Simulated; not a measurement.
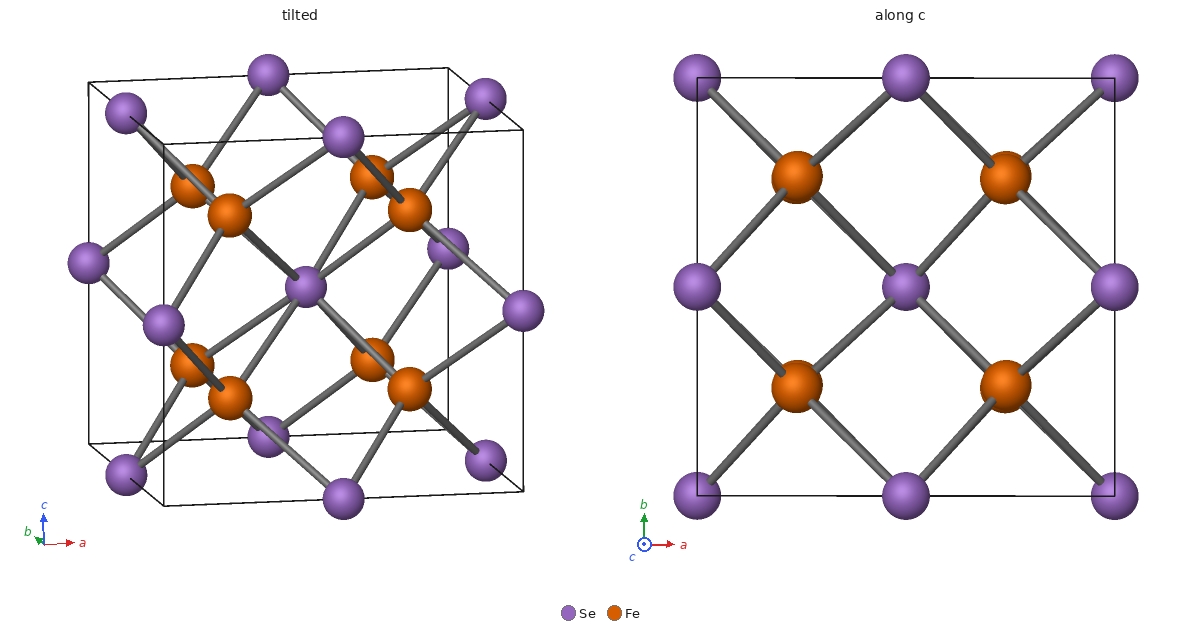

View slightly off an axis and along the c axis, drawn as a ball-and-stick model. The wireframe shows the drawn cell (a repeat of the simulation cell). Cell: a = 6.15 Å, b = 6.16 Å, c = 6.15 Å, α = 89.85°, β = 89.76°, γ = 90.03°.

The structure is a generated cell, made by substituting some atoms of a known structure, with the atoms shaken; no relaxation was done. The program was used for an electronic-structure calculation on it.

Question: Notes on the structure:

Answer: Chemical formula Fe2Se. Its symmetry is the lowest possible, P1. It is a distorted form of a face-centred cubic structure, space group Fm-3m (No. 225) within 0.25 Å: antifluorite. Counting shared atoms by their share gives 8 Fe, 4 Se, or 12 atoms. The coordination shell of Se holds eight Fe in a distorted cubic arrangement at about 2.6 to 2.7 Å. About every Fe there are four Se in a distorted tetrahedral arrangement at about 2.6 to 2.7 Å. The bonds build a three-dimensional framework.

The calculation used DFT, PAW plane waves, PBE+U, spin-orbit, with a basis cut at 420 eV, k-points about 0.35 Å⁻¹ apart, Fermi-Dirac smearing of 0.1 eV, U_eff = 1.60 eV on Fe d, spinor wavefunctions.

Question: Which atoms carry magnetic moments in this run, and how do they order?

Answer: The state reached is ferromagnetic. Sizes: Fe 2.8 μB; net moment 6.1 μB in the run's cell of 3 atoms.

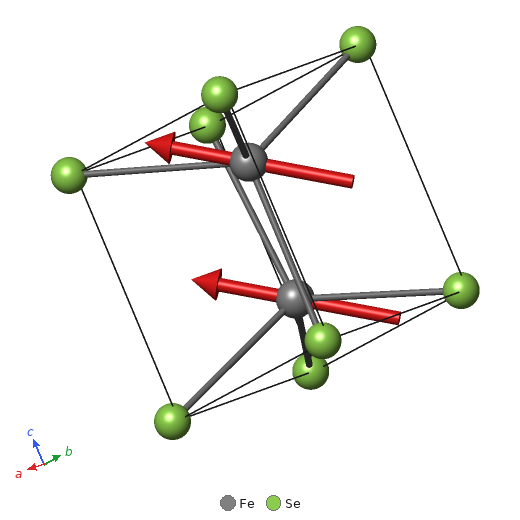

Site moments above 0.25 μB as arrows, small induced ones on non-metal atoms left out (red along the largest or up, blue against, purple across). The run's cell of 3 atoms is drawn in a reduced setting, so axes and origin can differ from the first picture.

Question: Predict the gap.

Answer: A metal: bands cross the Fermi level.

Question: What are the atomic charges by Bader's partition?

Answer: Fe +0.52 e; Se -1.04 e.

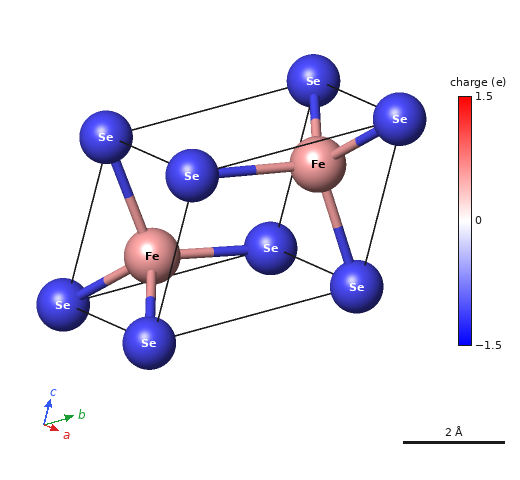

The atoms coloured by those charges. The run's cell of 3 atoms is drawn in a reduced setting, so axes and origin can differ from the first picture.

Question: Do the forces and the stress vanish for this geometry?

Answer: No. The largest force is 0.29 eV/Å, on Se. The pressure is -7.3 GPa, so the cell would contract.

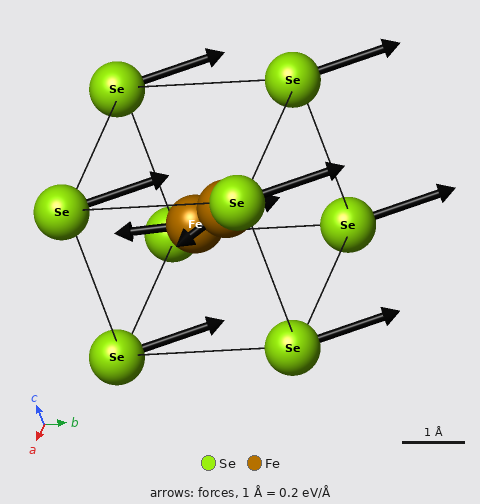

The forces as arrows. The run's cell of 3 atoms is drawn in a reduced setting, so axes and origin can differ from the first picture.

Cost: the run behind this (3 atoms in its input) took 2.6 min on 2 threads (processor not recorded). The program was a development build.
